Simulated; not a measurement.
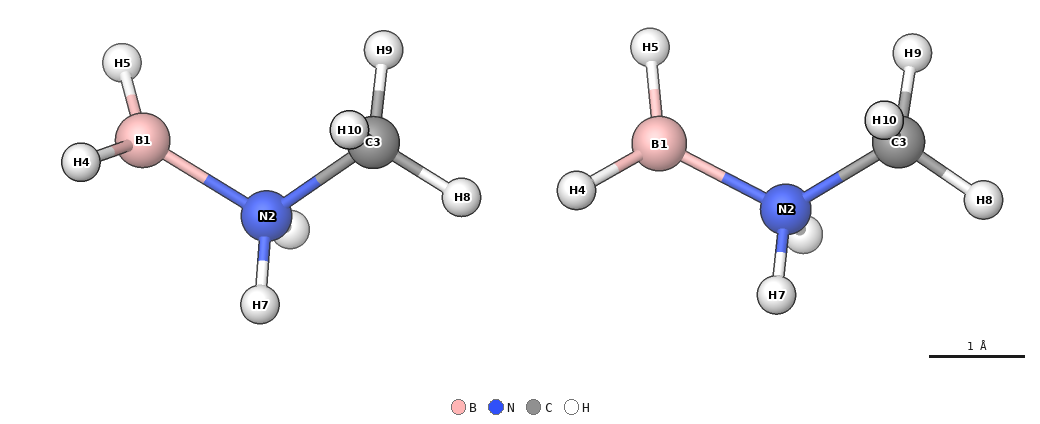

Two geometries of CH₇BN (charge +1), drawn at one scale. One is the start of a relaxation, the other its converged end. The picture is a ball-and-stick view, seen from a free direction.

The calculation used RKS B3LYP/def2-SVP. Set-up: no spin polarisation; force threshold 0.015 eV/Å; at most 40 steps.

### Which of the two is the end point?

The left one is the relaxed one. The run was meant to prepare an end point of a later path (torsion) calculation, from a guessed geometry; whether the relaxed structure still is that end point isn't judged here. An H atom moves most after the best rigid fit: 0.55 Å. By element the largest moves are H 0.55 Å, N 0.12 Å, C 0.07 Å, B 0.05 Å. Among the contacts that change: C–N 1.485 → 1.525 Å, B–N 1.502 → 1.536 Å, B–H 1.163 → 1.193 Å, C–H 1.088 → 1.098 Å. Among the angles between lasting bonds that change: B–N–C 118.4° → 108.5°, B–N–H 107.9° → 111.8°, H–B–H 123.7° → 127.5°. Among other motions, groups turn about B–N by about 30°. After 9 accepted moves (11 points after the start) the energy has fallen by 2.60 kcal/mol. The largest force component goes from 0.98 to 0.006 eV/Å. The line search rejected the trial steps at points 3, 10 of the run, counted from 0. The forces were under the threshold at step 8 (counted from 0), but the run went on from there. The run took 30 s on 1 thread of Arm Neoverse V2 (shared host), peak memory 0.15 GiB.
